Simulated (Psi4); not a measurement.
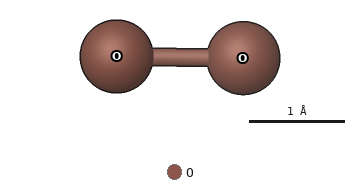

Figure 1. The structure as given in the input (ball-and-stick view, seen on its broad side).

## Geometry relaxation of O2 (charge −1) (part 1 of 3)

O2 (superoxide), charge −1, multiplicity 2, computed with BP86/6-31G*, UKS (Psi4 1.11).

The geometry comes from this level: GFN2-xTB.

Log:
```
Psi4 1.11 release

gradient() will perform analytic gradient computation.

   => Loading Basis Set <=

    Name: 6-31G*
    Role: ORBITAL
    Keyword: BASIS

         ---------------------------------------------------------
                                   SCF
                              UKS Reference
                        1 Threads,   1525 MiB Core
         ---------------------------------------------------------

  ==> Geometry <==

    Molecular point group: d2h
    Full point group: D_inf_h

    Geometry (in Angstrom), charge = -1, multiplicity = 2:

       Center              X                  Y                   Z               Mass
    ------------   -----------------  -----------------  -----------------  -----------------
         O            0.000000000000     0.000000000000    -0.670740000000    15.994914619570
         O            0.000000000000     0.000000000000     0.670740000000    15.994914619570

  Running in d2h symmetry.

  Rotational constants: A = ************  B =      1.17132  C =      1.17132 [cm^-1]
  Rotational constants: A = ************  B =  35115.33892  C =  35115.33892 [MHz]
  Nuclear repulsion =   25.246251515400900

  Charge       = -1
  Multiplicity = 2
  Electrons    = 17
  Nalpha       = 9
  Nbeta        = 8

  ==> Algorithm <==

  SCF Algorithm Type is DF.
  DIIS enabled.
  MOM disabled.
  Fractional occupation disabled.
  Guess Type is SAD.
  Energy threshold   = 1.00e-08
  Density threshold  = 1.00e-08
  Integral threshold = 1.00e-12

  ==> Primary Basis <==

  Basis Set: 6-31G*
    Blend: 6-31G*
    Number of shells: 12
    Number of basis functions: 30
    Number of Cartesian functions: 30
    Spherical Harmonics?: false
    Max angular momentum: 2

  ==> DFT Potential <==

   => LibXC <=

    Version 7.1.2

   => Composite Functional: BP86 <=

    BP86 GGA Exchange-Correlation Functional

    Deriv               =              1
    GGA                 =           TRUE
    Meta                =          FALSE

    Exchange Hybrid     =          FALSE
    MP2 Hybrid          =          FALSE

   => Exchange Functionals <=

    1.0000     XC_GGA_X_B88

   => Correlation Functionals <=

    1.0000     XC_GGA_C_P86

   => LibXC Density Thresholds  <==

    XC_GGA_C_P86:  1.00E-15
    XC_GGA_X_B88:  1.00E-15

   => Molecular Quadrature <=

    Radial Scheme          =       TREUTLER
    Pruning Scheme         =           NONE
    Nuclear Scheme         =       TREUTLER

    Blocking Scheme        =         OCTREE
    BS radius alpha        =              1
    Pruning alpha          =              1
    Radial Points          =             75
    Spherical Points       =            302
    Total Points           =          41840
    Total Blocks           =            368
    Max Points             =            256
    Max Functions          =             30
    Weights Tolerance      =       1.00E-15

   => Loading Basis Set <=

    Name: (6-31G* AUX)
    Role: JKFIT
    Keyword: DF_BASIS_SCF

  ==> Integral Setup <==

  DFHelper Memory: AOs need 0.001 GiB; user supplied 1.082 GiB.
  SCF_SUBTYPE=INCORE selected. In-core MEM_DF algorithm will be used.
  Using in-core AOs.

  ==> MemDFJK: Density-Fitted J/K Matrices <==

    J tasked:                   Yes
    K tasked:                    No
    wK tasked:                   No
    Memory [MiB]:              1108
    Algorithm:                 Core
    Schwarz Cutoff:           1E-12
    Mask sparsity (%):       0.0000
    Fitting Condition:        1E-10

   => Auxiliary Basis Set <=

  Basis Set: (6-31G* AUX)
    Blend: CC-PVDZ-JKFIT
    Number of shells: 48
    Number of basis functions: 162
    Number of Cartesian functions: 162
    Spherical Harmonics?: false
    Max angular momentum: 3

  Cached 100.0% of DFT collocation blocks in 0.035 [GiB].

  Minimum eigenvalue in the overlap matrix is 1.6813389082E-02.
  Reciprocal condition number of the overlap matrix is 4.2849315233E-03.
    Using symmetric orthogonalization.

  ==> Pre-Iterations <==

  SCF Guess: Superposition of Atomic Densities via on-the-fly atomic UHF (no occupation information).

   -------------------------
    Irrep   Nso     Nmo
   -------------------------
     Ag         8       8
     B1g        1       1
     B2g        3       3
     B3g        3       3
     Au         1       1
     B1u        8       8
     B2u        3       3
     B3u        3       3
   -------------------------
    Total      30      30
   -------------------------

  ==> Iterations <==

                           Total Energy        Delta E     RMS |[F,P]|

   @DF-UKS iter SAD:  -149.83889411809042   -1.49839e+02   0.00000e+00
   @DF-UKS iter   1:  -150.18969847541896   -3.50804e-01   4.22312e-02 DIIS/ADIIS
   @DF-UKS iter   2:  -150.16158480922894    2.81137e-02   4.92218e-02 DIIS/ADIIS
   @DF-UKS iter   3:  -150.30768127838141   -1.46096e-01   2.18499e-03 DIIS/ADIIS
   @DF-UKS iter   4:  -150.30797155027668   -2.90272e-04   3.85389e-04 DIIS/ADIIS
   @DF-UKS iter   5:  -150.30798169299987   -1.01427e-05   1.98518e-05 DIIS
   @DF-UKS iter   6:  -150.30798173932646   -4.63266e-08   3.41235e-06 DIIS
   @DF-UKS iter   7:  -150.30798174047791   -1.15145e-09   1.49004e-07 DIIS
   @DF-UKS iter   8:  -150.30798174047993   -2.01794e-12   9.47684e-09 DIIS
  Energy and wave function converged.

  ==> Post-Iterations <==

   Electrons on quadrature grid:
      Nalpha   =    8.9999993932 ; deviation = -6.068e-07
      Nbeta    =    7.9999995318 ; deviation = -4.682e-07
      Ntotal   =   16.9999989250 ; deviation = -1.075e-06

   @Spin Contamination Metric:   1.291045291E-03
   @S^2 Expected:                7.500000000E-01
   @S^2 Observed:                7.512910453E-01
   @S   Expected:                5.000000000E-01
   @S   Observed:                5.000000000E-01

    Orbital Energies [Eh]
    ---------------------

    Alpha Occupied:

       1Ag   -18.471609     1B1u  -18.471591     2Ag    -0.657886
       2B1u   -0.335779     3Ag    -0.044051     1B2u   -0.026188
       1B3u    0.013119     1B3g    0.156126     1B2g    0.198910

    Alpha Virtual:

       3B1u    0.443069     4Ag     0.985556     4B1u    1.017907
       2B2u    1.106154     2B3u    1.136173     2B3g    1.206653
       5Ag     1.220598     2B2g    1.234250     5B1u    1.536717
       3B2u    1.790760     3B3u    1.818893     6Ag     1.924372
       1B1g    1.924495     1Au     2.202167     6B1u    2.202259
       7Ag     2.485013     3B3g    2.726861     3B2g    2.758122
       7B1u    3.178860     8Ag     3.450591     8B1u    3.774230

    Beta Occupied:

       1Ag   -18.460196     1B1u  -18.460181     2Ag    -0.635411
       2B1u   -0.305574     3Ag    -0.029815     1B3u    0.022912
       1B2u    0.026297     1B2g    0.211166

    Beta Virtual:

       1B3g    0.219913     3B1u    0.460402     4Ag     0.997583
       4B1u    1.027912     2B3u    1.143848     2B2u    1.150488
       5Ag     1.226702     2B2g    1.242444     2B3g    1.252297
       5B1u    1.551820     3B2u    1.814519     3B3u    1.821253
       1B1g    1.950709     6Ag     1.953123     1Au     2.232068
       6B1u    2.234803     7Ag     2.499583     3B3g    2.761164
       3B2g    2.763155     7B1u    3.192219     8Ag     3.473760
       8B1u    3.798363

    Final Occupation by Irrep:
             Ag   B1g   B2g   B3g    Au   B1u   B2u   B3u
    DOCC [     3,    0,    1,    0,    0,    2,    1,    1 ]
    SOCC [     0,    0,    0,    1,    0,    0,    0,    0 ]
    NA   [     3,    0,    1,    1,    0,    2,    1,    1 ]
    NB   [     3,    0,    1,    0,    0,    2,    1,    1 ]

  @DF-UKS Final Energy:  -150.30798174047993

   => Energetics <=

    Nuclear Repulsion Energy =             25.2462515154008997
    One-Electron Energy =                -263.3946304514198573
    Two-Electron Energy =                 105.2105571105552144
    DFT Exchange-Correlation Energy =     -17.3701599150161812
    Empirical Dispersion Energy =           0.0000000000000000
    VV10 Nonlocal Energy =                  0.0000000000000000
    Total Energy =                       -150.3079817404799314

  UHF NO Occupations:
  HONO-2 :    2B1u 1.9998653
  HONO-1 :    1B2u 1.9996062
  HONO-0 :    1B3g 1.0000000
  LUNO+0 :    2B2u 0.0003938
  LUNO+1 :    3B1u 0.0001347
  LUNO+2 :    4 Ag 0.0000824
  LUNO+3 :    2B3u 0.0000160

Computation Completed

Properties will be evaluated at   0.000000,   0.000000,   0.000000 [a0]

Properties computed using the SCF density matrix

 Multipole Moments:

 ------------------------------------------------------------------------------------
     Multipole            Electronic (a.u.)      Nuclear  (a.u.)        Total (a.u.)
 ------------------------------------------------------------------------------------

 L = 1.  Multiply by 2.5417464519 to convert [e a0] to [Debye]
 Dipole X            :          0.0000000            0.0000000            0.0000000
 Dipole Y            :          0.0000000            0.0000000            0.0000000
 Dipole Z            :          0.0000000            0.0000000            0.0000000
 Magnitude           :                                                    0.0000000

 ------------------------------------------------------------------------------------

	total time  =          1 seconds =       0.02 minutes

         ------------------------------------------------------------
                                   SCF GRAD
         ------------------------------------------------------------

  ==> Geometry <==

    Molecular point group: d2h
    Full point group: D_inf_h

    Geometry (in Angstrom), charge = -1, multiplicity = 2:

       Center              X                  Y                   Z               Mass
    ------------   -----------------  -----------------  -----------------  -----------------
         O            0.000000000000     0.000000000000    -0.670740000000    15.994914619570
         O            0.000000000000     0.000000000000     0.670740000000    15.994914619570

  Nuclear repulsion =   25.246251515400900

  ==> Basis Set <==

  Basis Set: 6-31G*
    Blend: 6-31G*
    Number of shells: 12
    Number of basis functions: 30
    Number of Cartesian functions: 30
    Spherical Harmonics?: false
    Max angular momentum: 2

  ==> DFJKGrad: Density-Fitted SCF Gradients <==

    Gradient:                    1
    J tasked:                  Yes
    K tasked:                   No
    wK tasked:                  No
    Integrals threads:           1
    Memory [MiB]:             1144
    Schwarz Cutoff:          1E-12
    Fitting Condition:       1E-10

   => Auxiliary Basis Set <=

  Basis Set: (6-31G* AUX)
    Blend: CC-PVDZ-JKFIT
    Number of shells: 48
    Number of basis functions: 162
    Number of Cartesian functions: 162
    Spherical Harmonics?: false
    Max angular momentum: 3

   => Molecular Quadrature <=

    Radial Scheme          =       TREUTLER
    Pruning Scheme         =           NONE
    Nuclear Scheme         =       TREUTLER

    Blocking Scheme        =         OCTREE
    BS radius alpha        =              1
    Pruning alpha          =              1
    Radial Points          =             75
    Spherical Points       =            302
    Total Points           =          41840
    Total Blocks           =            368
    Max Points             =            256
    Max Functions          =             30
    Weights Tolerance      =       1.00E-15

  -Total Gradient:
     Atom            X                  Y                   Z
    ------   -----------------  -----------------  -----------------
       1        0.000000000000     0.000000000000     0.025531636807
       2        0.000000000000     0.000000000000    -0.025531636807

	total time  =          0 seconds =       0.00 minutes

    			-----------------------------------------

    			 OPTKING 3.0: for geometry optimizations

    			        with contributions from

    			-----------------------------------------

	                            ===> Fragment 1 <==

	 Z (Atomic Numbers)          Masses                          Geom
	       8.000000            15.994915          0.00000000  0.00000000 -1.26751490
	       8.000000            15.994915          0.00000000  0.00000000  1.26751490

	 - Coordinate -           - BOHR/RAD -       - ANG/DEG -
	 R(1,2)           =         2.535030           1.341480

	        --- Internal Coordinate Step in ANG or DEG, aJ/ANG or AJ/DEG ---
	-------------------------------------------------------------------------------
	           Coordinate      Previous         Force          Change          New
	           ----------      --------        ------          ------        ------
	               R(1,2)       1.34148        0.21035        0.02371       1.36519
	-------------------------------------------------------------------------------

	                                 ==> Convergence Check <==

	Measures of convergence in internal coordinates in au.

	Criteria marked as inactive (o), active & met (*), and active & unmet ( ).

	----------------------------------------------------------------------------------------------~
	   Step    Total Energy     Delta E     Max Force     RMS Force      Max Disp      RMS Disp   ~
	----------------------------------------------------------------------------------------------~
	  Convergence Criteria     1.00e-06 *    3.00e-04 *             o    1.20e-03 *             o~
	----------------------------------------------------------------------------------------------~
	     1    -150.30798174   -1.50e+02      2.55e-02      2.55e-02 o    4.48e-02      4.48e-02 o  ~
	----------------------------------------------------------------------------------------------

Next Geometry in Ang
	Fragment 1 (Ang)

	    O   0.0000000000   0.0000000000  -0.6825938363
	    O   0.0000000000   0.0000000000   0.6825938363

    Structure for next step:
    Molecular point group: d2h
    Full point group: D_inf_h

    Geometry (in Angstrom), charge = -1, multiplicity = 2:

    O            0.000000000000     0.000000000000    -0.682593836307
    O            0.000000000000     0.000000000000     0.682593836307

gradient() will perform analytic gradient computation.

  ==> Geometry <==

    Molecular point group: d2h
    Full point group: D_inf_h

    Geometry (in Angstrom), charge = -1, multiplicity = 2:
```

Cost: the Psi4 run behind this (2 atoms in its input) took 4.2 s on one thread of Intel Xeon 6975P-C (Granite Rapids). The host was shared with other jobs, which can slow a run.
